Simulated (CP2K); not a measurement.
# GFN2-xTB run of Si2NH5ClO (SMILES N[Si](Cl)O[SiH3])

Aim: the vertical ionisation energy of Si2NH5ClO at GFN2-xTB, from 2 runs. Input form: an ASE script.

Program for the calculation: CP2K 2026.2.

**1. Starting point**

Si2NH5ClO: 10 atoms, total charge 0, spin state doublet. SMILES: `N[Si](Cl)O[SiH3]`. The coordinates come from a GFN2-xTB relaxation. This is one conformer, not always the lowest.

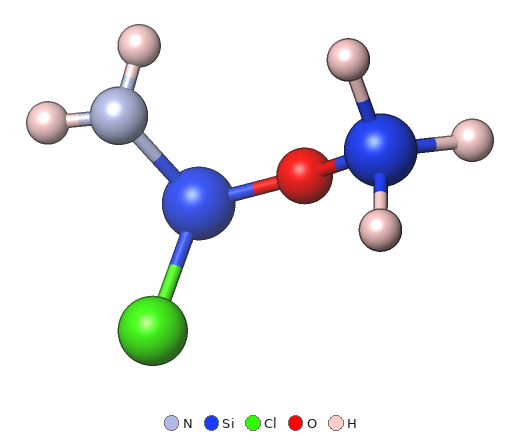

The structure, seen from a chosen angle (nitrogen light blue, silicon blue, chlorine green, oxygen red, hydrogen pink).

**2. Energy and forces at GFN2-xTB**

Contents of cp2k_ase.py:

```python
import numpy as np
from ase import Atoms
from ase.calculators.cp2k import CP2K

atoms = Atoms(['N', 'Si', 'Cl', 'O', 'Si', 'H', 'H', 'H', 'H', 'H'],
              positions=[(-0.336160, 1.892600, 0.631640),
                         (-0.106610, 0.366380, 1.410190),
                         (1.799420, 0.352370, 2.100220),
                         (-0.310900, -0.780210, 0.290170),
                         (0.013030, -1.502290, -1.131110),
                         (-1.114860, 1.997940, 0.000960),
                         (-0.186570, 2.739430, 1.155560),
                         (-0.343720, -0.559120, -2.191150),
                         (1.435720, -1.829500, -1.167020),
                         (-0.849350, -2.677580, -1.099450)])
atoms.set_cell([12.9, 15.4, 14.3])
atoms.center()
inp = """
&FORCE_EVAL
  METHOD QS
  &DFT
    MULTIPLICITY 2
    LSD T
    ! Quickstep
    &QS
      METHOD XTB
      EPS_DEFAULT 1.0E-10
      &XTB
        GFN_TYPE TBLITE
        &TBLITE
          METHOD GFN2
        &END TBLITE
        CHECK_ATOMIC_CHARGES F
      &END XTB
    &END QS
    &POISSON
      PERIODIC NONE
      POISSON_SOLVER ANALYTIC
    &END POISSON
    ! self-consistent field
    &SCF
      SCF_GUESS ATOMIC
      EPS_SCF 1.0E-07
      MAX_SCF 150
      ADDED_MOS 4
      &DIAGONALIZATION
        ALGORITHM STANDARD
      &END DIAGONALIZATION
      &MIXING
        METHOD DIRECT_P_MIXING
        ALPHA 0.4
      &END MIXING
    &END SCF
    ! extra output
    &PRINT
      &MOMENTS
        PERIODIC F
        REFERENCE COM
        MAX_MOMENT 1
      &END MOMENTS
      &MO ON
        ENERGIES T
        OCCUPATION_NUMBERS T
        NDIGITS 6
        &EACH
          QS_SCF 0
        &END EACH
        ADD_LAST NUMERIC
      &END MO
      &HIRSHFELD OFF
      &END HIRSHFELD
    &END PRINT
  &END DFT
  ! structure
  &SUBSYS
  &END SUBSYS
&END FORCE_EVAL
"""
cp2k = CP2K(command="cp2k.psmp -s", label="molecule", inp=inp, basis_set=None, basis_set_file=None, potential_file=None, pseudo_potential=None, xc=None, cutoff=None, max_scf=None, charge=None, uks=False,
            force_eval_method=None, print_level="LOW", poisson_solver=None, stress_tensor=False)
atoms.calc = cp2k
print("E / eV:", round(atoms.get_potential_energy(), 6))
forces = atoms.get_forces()
print(np.array2string(forces, precision=5, suppress_small=True))
print("largest force / (eV/A): %.4f" % np.linalg.norm(forces, axis=1).max())
```

Launch:

```
OMP_NUM_THREADS=1 python cp2k_ase.py
```

Log:

```text
E / eV: -480.478099
[[-0.00831  0.00189 -0.00118]
 [ 0.03703  0.00653  0.00198]
 [-0.02748  0.00061 -0.00947]
 [-0.01936 -0.01356  0.00194]
 [ 0.01098  0.01592 -0.00924]
 [ 0.00215 -0.00735 -0.00081]
 [ 0.00664  0.00496  0.00605]
 [ 0.00084 -0.00392  0.00694]
 [ 0.00149 -0.00016  0.00136]
 [-0.00399 -0.00491  0.00242]]
largest force / (eV/A): 0.0377
```

molecule.out, shortened:

```text
CP2K| version string:                                       CP2K version 2026.2
[...]
 GLOBAL| Method name                                                        CP2K
[...]
 GLOBAL| Run type                                                   ENERGY_FORCE
[...]
 *** WARNING in qs_kind_types.F:2330 :: Information provided in the input ***
 *** file regarding BASIS for KIND <N> will be ignored!                   ***
 *** WARNING in qs_kind_types.F:2330 :: Information provided in the input ***
 *** file regarding BASIS for KIND <Si> will be ignored!                  ***
 *** WARNING in qs_kind_types.F:2330 :: Information provided in the input ***
 *** file regarding BASIS for KIND <Cl> will be ignored!                  ***
 *** WARNING in qs_kind_types.F:2330 :: Information provided in the input ***
 *** file regarding BASIS for KIND <O> will be ignored!                   ***
 *** WARNING in qs_kind_types.F:2330 :: Information provided in the input ***
 *** file regarding BASIS for KIND <H> will be ignored!                   ***
[...]
                             - Atoms:                                         10
[...]
                             - Spherical basis functions:                     40
[...]
 Number of electrons:                                                         16
[...]
  *** SCF run converged in    22 steps ***
[...]
  Fermi energy:                                                -0.30451414943616
[...]
 TB_DIPOLE| Moment [Debye]         -2.18210143       0.94008720      -0.69754273
 TB_DIPOLE| Derivative [a.u.]       0.00000000       0.00000000       0.00000000
[...]
 ENERGY| Total FORCE_EVAL ( QS ) energy [hartree]            -17.657246018163612
[...]
```

Run time: 0.91 s. Hardware: 1 thread of Arm Neoverse V1, shared host.

**3. The singlet cation at the same level**

Contents of job.py:

```python
import numpy as np
from ase import Atoms
from ase.calculators.cp2k import CP2K

atoms = Atoms(['N', 'Si', 'Cl', 'O', 'Si', 'H', 'H', 'H', 'H', 'H'],
              positions=[(-0.336160, 1.892600, 0.631640),
                         (-0.106610, 0.366380, 1.410190),
                         (1.799420, 0.352370, 2.100220),
                         (-0.310900, -0.780210, 0.290170),
                         (0.013030, -1.502290, -1.131110),
                         (-1.114860, 1.997940, 0.000960),
                         (-0.186570, 2.739430, 1.155560),
                         (-0.343720, -0.559120, -2.191150),
                         (1.435720, -1.829500, -1.167020),
                         (-0.849350, -2.677580, -1.099450)])
atoms.set_cell([12.9, 15.4, 14.3])
atoms.center()
inp = """
&FORCE_EVAL
  METHOD QS
  &DFT
    CHARGE 1
    MULTIPLICITY 1
    # Quickstep
    &QS
      METHOD XTB
      EPS_DEFAULT 1.0E-10
      &XTB
        GFN_TYPE TBLITE
        &TBLITE
          METHOD GFN2
        &END TBLITE
        CHECK_ATOMIC_CHARGES F
      &END XTB
    &END QS
    # no periodic images
    &POISSON
      PERIODIC NONE
      POISSON_SOLVER ANALYTIC
    &END POISSON
    &SCF
      SCF_GUESS ATOMIC
      EPS_SCF 1.0E-07
      MAX_SCF 150
      ADDED_MOS 8
      &DIAGONALIZATION
        ALGORITHM STANDARD
      &END DIAGONALIZATION
      &MIXING
        METHOD DIRECT_P_MIXING
        ALPHA 0.4
      &END MIXING
      &SMEAR ON
        METHOD FERMI_DIRAC
        ELECTRONIC_TEMPERATURE [K] 300
      &END SMEAR
    &END SCF
    # extra output
    &PRINT
      &MOMENTS
        PERIODIC F
        REFERENCE COM
        MAX_MOMENT 1
      &END MOMENTS
      &MO ON
        ENERGIES T
        OCCUPATION_NUMBERS T
        NDIGITS 6
        &EACH
          QS_SCF 0
        &END EACH
        ADD_LAST NUMERIC
      &END MO
      &HIRSHFELD OFF
      &END HIRSHFELD
    &END PRINT
  &END DFT
  &SUBSYS
  &END SUBSYS
&END FORCE_EVAL
"""
calc = CP2K(command="cp2k.psmp -s", label="qs", inp=inp, basis_set=None, basis_set_file=None, potential_file=None, pseudo_potential=None, xc=None, cutoff=None, max_scf=None, charge=None, uks=False,
            force_eval_method=None, print_level="LOW", poisson_solver=None, stress_tensor=False)
atoms.calc = calc
e = atoms.get_potential_energy()
f = atoms.get_forces()
print(f"energy = {e:.6f} eV")
print("forces (eV/angstrom):")
for s, v in zip(atoms.get_chemical_symbols(), f):
    print(f"{s:2s} {v[0]:10.5f} {v[1]:10.5f} {v[2]:10.5f}")
```

Launch:

```
OMP_NUM_THREADS=1 python job.py
```

Log:

```text
energy = -469.210346 eV
forces (eV/angstrom):
N    -0.52078   -1.28056    1.21319
Si    2.60371   -0.02293   -3.07846
Cl   -1.47659   -0.20315    0.35849
O    -0.55650    1.94433    3.14490
Si    0.21868   -1.21194   -1.94431
H    -0.25513    0.15111   -0.28593
H     0.05229    0.36948    0.09361
H    -0.01774    0.09371    0.20229
H    -0.02937    0.11330    0.19428
H    -0.01856    0.04665    0.10193
```

qs.out, shortened:

```text
CP2K| version string:                                       CP2K version 2026.2
[...]
 GLOBAL| Method name                                                        CP2K
[...]
 GLOBAL| Run type                                                   ENERGY_FORCE
[...]
 *** WARNING in qs_kind_types.F:2330 :: Information provided in the input ***
 *** file regarding BASIS for KIND <N> will be ignored!                   ***
 *** WARNING in qs_kind_types.F:2330 :: Information provided in the input ***
 *** file regarding BASIS for KIND <Si> will be ignored!                  ***
 *** WARNING in qs_kind_types.F:2330 :: Information provided in the input ***
 *** file regarding BASIS for KIND <Cl> will be ignored!                  ***
 *** WARNING in qs_kind_types.F:2330 :: Information provided in the input ***
 *** file regarding BASIS for KIND <O> will be ignored!                   ***
 *** WARNING in qs_kind_types.F:2330 :: Information provided in the input ***
 *** file regarding BASIS for KIND <H> will be ignored!                   ***
[...]
                             - Atoms:                                         10
[...]
                             - Spherical basis functions:                     40
[...]
 Number of electrons:                                                         30
[...]
  *** SCF run converged in    27 steps ***
[...]
  Fermi energy:                                                -0.54175160877897
[...]
 TB_DIPOLE| Moment [Debye]         -2.50999125       2.62795409      -0.95387729
 TB_DIPOLE| Derivative [a.u.]       0.00000000       0.00000000       0.00000000
[...]
 ENERGY| Total FORCE_EVAL ( QS ) energy [hartree]            -17.243163682779258
[...]
```

Wall time 0.86 s (1 thread of Arm Neoverse V1, shared host).

**4. Summary of results**

At GFN2-xTB:

| quantity | value |
| --- | --- |
| doublet Si2NH5ClO: total energy | -17.65725 Eh |
| doublet Si2NH5ClO: dipole moment (from atomic charges alone) | 2.48 D |
| doublet Si2NH5ClO: HOMO energy (highest over α and β) | -8.51 eV |
| doublet Si2NH5ClO: LUMO energy (lowest over α and β) | -8.07 eV |
| singlet cation: total energy | -17.24316 Eh |
| singlet cation: HOMO energy | -15.44 eV |
| singlet cation: LUMO energy | -14.05 eV |
| singlet cation: HOMO–LUMO gap | 1.40 eV |
| vertical ionisation energy (to the singlet cation) | 11.268 eV |

In words: The vertical ionisation energy comes to 11.27 eV (260 kcal/mol). Only the singlet of the ionised species was computed; a triplet could lie lower. No empirical shift is applied, and without it xTB methods put this difference several eV too high.
